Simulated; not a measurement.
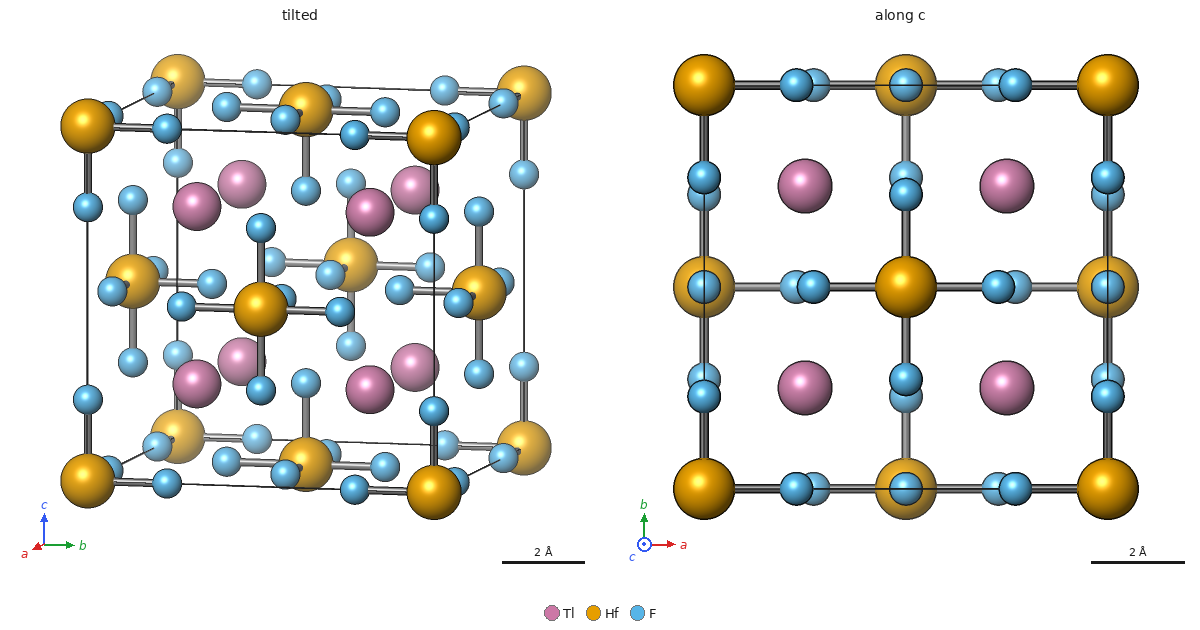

Ball-and-stick representation of a periodic structure, projected slightly off an axis and along the c axis. Thin lines show the conventional unit cell, with boundary atoms drawn in all their periodic places.

HfTl$_{2}$F$_{6}$, space group Fm-3m (No. 225), a = 8.739 Å, b = 8.739 Å, c = 8.739 Å, α = 90.00°, β = 90.00°, γ = 90.00°. The structure was taken from a structure type filled with these elements by a generator (whether the compound takes this form wasn't checked). Earlier steps of the study may have refined or changed the cell and positions. A calculation with the program used it as input.

This one geometry was computed with an electronic-structure code (DFT, plane waves, PAW) at five levels of theory: PBE0, HSE06, r2SCAN, PBE with spin-orbit coupling and PBE. It was relaxed beforehand with r2SCAN.

Question: Which level gives the highest pressure at this volume, and what does that say about its equilibrium volume?

Answer: Highest: PBE with spin-orbit coupling (2.9 GPa) and PBE (3.0 GPa), which points to the largest equilibrium volume. Lowest, with the smallest volume: r2SCAN (0.0 GPa). Levels within 0.5 GPa of each other can't be told apart.

Question: How does the band gap change with the level of theory?

Answer: PBE with spin-orbit coupling: a gap of 4.56 eV, direct; PBE: a gap of 4.80 eV, direct; r2SCAN: a gap of 5.28 eV, direct; HSE06: a gap of 6.03 eV, direct; PBE0: a gap of 6.75 eV, direct.

Question: Collect the results in a table.

Answer:
| level | cutoff (eV) | k-mesh of the run's cell | gap (eV) | pressure (GPa) |
| --- | --- | --- | --- | --- |
| PBE0 | 420 | 4×4×4 | 6.75 | 1.4 |
| HSE06 | 420 | 4×4×4 | 6.03 | 1.4 |
| r2SCAN | 500 | 6×6×6 | 5.28 | 0.0 |
| PBE with spin-orbit coupling | 420 | 6×6×6 | 4.56 | 2.9 |
| PBE | 420 | 6×6×6 | 4.80 | 3.0 |

Gaps are taken on the k-mesh, the band path or extra points of each run.

Run times: 5 timed runs behind this (inputs of 9 atoms) took 9.4 s to 4.2 min of wall time each (median 55 s), on 4 threads of Arm Neoverse N1. Of these: PBE band structure, 9.4 s; r2SCAN single point, 12 s; HSE06 single point, 4.1 min; PBE0 single point, 4.2 min. Launch command: `dft run input.yaml --threads 4 --pin off --max-ram 5529MiB --backend cpu --events-out ev --progress --plain --runs-dir out`. Each time covers all that its run computed. The hosts were shared, so the times are rough. The program was a development build.
